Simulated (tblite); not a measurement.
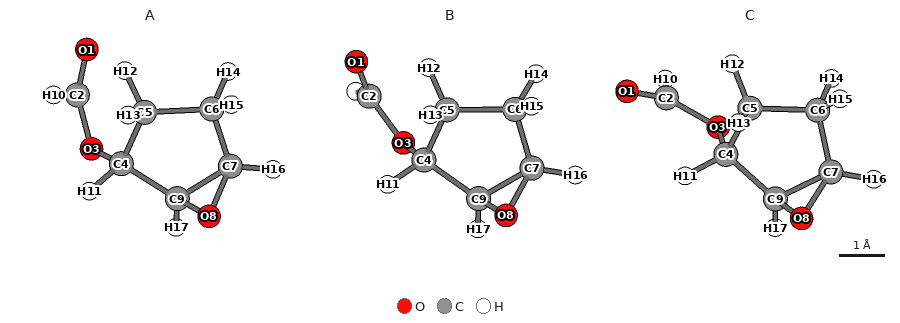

3 geometries from one relaxation of C₆H₈O₃ (charge +1, multiplicity 2), in shuffled order. A ball-and-stick model, seen at a tilt.

These are results of GFN2-xTB geometry optimisation, gas phase in tblite 0.8.0, not measurements. 

Put them in the order of the run, from the start to the converged end.

Answer. C, B, A. They are steps 0, 49, 96, at +47.5 kJ/mol, +11.6 kJ/mol relative to the last. The atom that moves furthest after the best rigid fit is O1 (1.65 Å). Largest moves by element: O 1.65 Å, H 0.51 Å, C 0.27 Å. Among the contacts that change: O8–C9 1.436 → 1.379 Å, C2–O3 1.348 → 1.294 Å, C5–H12 1.088 → 1.126 Å, C7–O8 1.424 → 1.388 Å. Bond angles that change, for instance: C2–O3–C4 113.9° → 122.9°, C4–C5–H12 114.0° → 106.1°, O3–C4–C5 110.0° → 117.6°. Groups turn about O3–C4 by about 75°, C5–C6 by about 25°, C4–C5 by about 25°. Over 96 geometry steps the energy falls by 47.5 kJ/mol.

Cost: the GFN2-xTB geometry optimisation behind this (17 atoms in its input) took 0.96 s of wall time on one thread of Intel Xeon at 2.7 GHz, with a peak memory of 0.18 GiB. The host was shared, so the time is rough.
